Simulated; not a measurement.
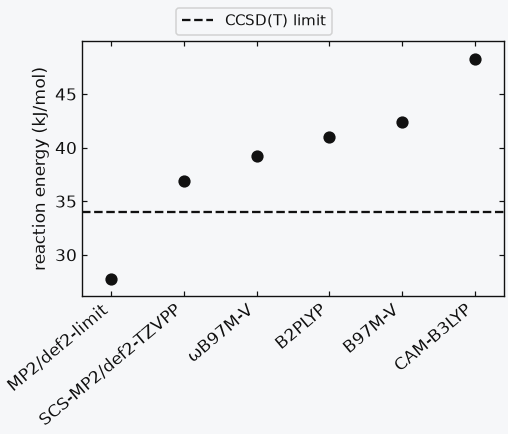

Electronic reaction energy of BNH₃OF (NB(O)F) + HBr (Br) → BNH₂BrF (NB(F)Br) + H₂O (O) (SMILES in brackets) at several levels (functionals in def2-TZVPP unless a basis is named), isolated molecules at PBE0-D4 triple-zeta geometries, minima by their frequencies, no zero-point or thermal terms. The line is frozen-core CCSD(T) at the basis limit (MP2 extrapolated from triple and quadruple zeta, plus CCSD(T) less MP2 in a smaller set). B2PLYP holds a correlation term that converges slowly with the basis, so part of the distance to the limit is basis error. No dispersion term is added to B2PLYP and CAM-B3LYP. The distance of SCS-MP2/def2-TZVPP to the limit includes basis error. The limit lies 4.6 kJ/mol from CCSD(T)/def2-TZVPP, so the line itself is uncertain by a part of that.

Q: Which level comes closest to the line (CCSD(T) limit), and which misses most?

A: Closest SCS-MP2/def2-TZVPP (36.9 kJ/mol), against 34.0 kJ/mol; farthest CAM-B3LYP (48.3 kJ/mol).

Q: What range do the values span, the line included?

A: From 27.8 kJ/mol (MP2/def2-limit) to 48.3 kJ/mol (CAM-B3LYP).

Note: no scalar relativity up to krypton; outer-core shells are correlated without core-valence functions, which makes the correlated values less sure.
